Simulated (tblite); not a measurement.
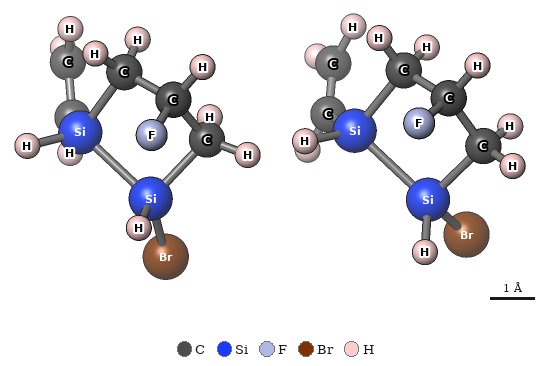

Two geometries of C5H10BrFSi2, drawn at one scale. One is the start of a relaxation, the other its converged end. Style: ball-and-stick. Shown from a free direction.

These are results of tblite, GFN2-xTB geometry optimisation, gas phase, not measurements. 

> Which of the two is the end point?

The right one is the relaxed one. An H atom moves most after the best rigid fit: 0.90 Å. By element the largest moves are H 0.90 Å, Br 0.86 Å, C 0.45 Å, F 0.37 Å, Si 0.18 Å. Some distances before and after: F–Si 2.583 → 3.049 Å, Si–Si 2.256 → 2.326 Å, C–Si 1.828 → 1.883 Å, Br–Si 2.198 → 2.251 Å. Bond angles that change, for instance: Si–Si–H 108.9° → 125.3°, Br–Si–H 115.3° → 101.7°, H–C–H 116.1° → 107.2°. Among other motions, torsion angles change about Si–Si by about 25°, C–Si by about 20°. The energy falls by 18.1 kcal/mol in 101 geometry steps.

Run time: the GFN2-xTB geometry optimisation behind this (19 atoms in its input) needed 1.2 s of wall time on one thread of Arm Neoverse V1, with a peak memory of 0.18 GiB. The host was shared, so the time is rough.
